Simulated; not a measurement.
## Electronic structure of H₂O₂PSi (doublet) in real space

```xyz
6

O     1.7470   -0.4722   -0.3839
O     1.3576    1.6486    0.9515
P     1.3394    3.0499    1.8467
Si    2.6100    0.5547    0.5908
H     0.8158   -0.2500   -0.5232
H    -0.0795    3.2584    1.7517
```

Geometry: PBE0-D3(BJ)/def2-SVP.

These are results of isolated molecule in a Gaussian basis; Kohn-Sham density functional theory, functional PBE0, not measurements.

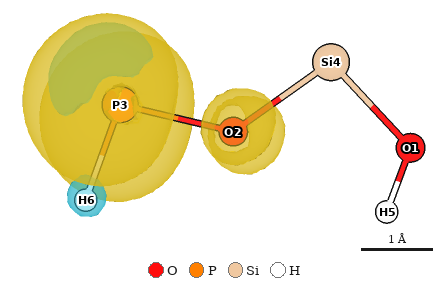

Figure 1. Isosurfaces of the spin density (α minus β) at +0.02 (yellow) and −0.02 e/Å³ (cyan), seen across its widest extent.

Question: Describe the spin distribution.

Answer: The unpaired spin (1 electron) lies mostly on P3 (about 0.8) and O2 (about 0.1), in electrons by Hirshfeld's partition.

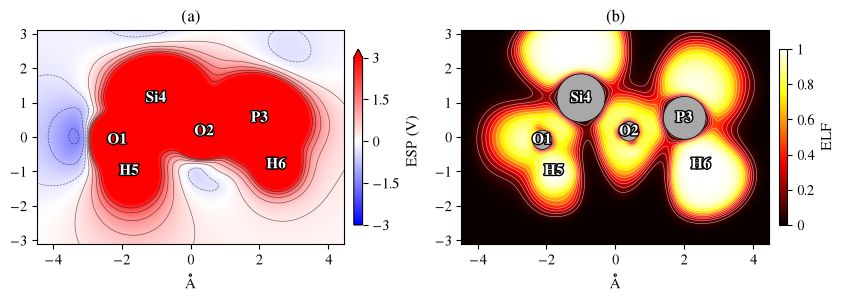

Figure 2. (a) electrostatic potential; (b) electron localisation function on the molecular plane. Grey discs cover the atomic cores in the ELF map.

Question: Interpret the plot.

Answer: The plane passes through O, P, Si and H nuclei.
Si–O (1.66 Å): the ELF peaks at about 0.85 between the atoms; a polar covalent bond.
P–O (1.66 Å): the ELF peaks at about 0.85 between the atoms; a polar covalent bond.
O–H (0.97 Å): the ELF climbs to about 1 towards the hydrogen, as it does in any bond to H: a covalent bond by its length.
Si–O (1.70 Å): the ELF peaks at about 0.85 between the atoms, as expected for a polar covalent bond.
P–H (1.44 Å): the ELF climbs to about 1 towards the hydrogen.
The ELF also peaks beside O2, O1, P3 and Si4, away from the bonds: non-bonding electrons, paired or unpaired.
In this plane, outside the dense part of the molecule, the potential is most negative (−1.4 V) near O1.

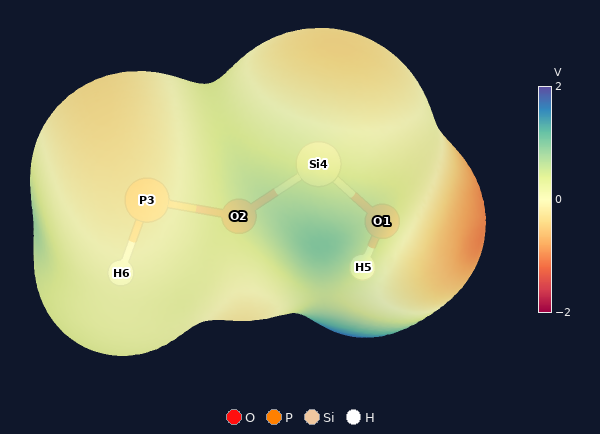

Figure 3. The molecular electrostatic potential painted on the density surface at 0.001 e/bohr³, seen at a tilt; red is negative and blue positive.

Question: Describe the electrostatic potential map.

Answer: The most negative region (about −1.0 V) lies over O1, the most positive (about +1.9 V) over H5.

The run behind this (6 atoms in its input) needed 29 s (wall time) on one thread of AMD EPYC (Zen 3). Command: `dft run input.yaml --threads 1 --pin off --max-ram 2610MiB --events-out events.jsonl --progress --plain --runs-dir runs`. The host was shared with other jobs. The program was a development build.
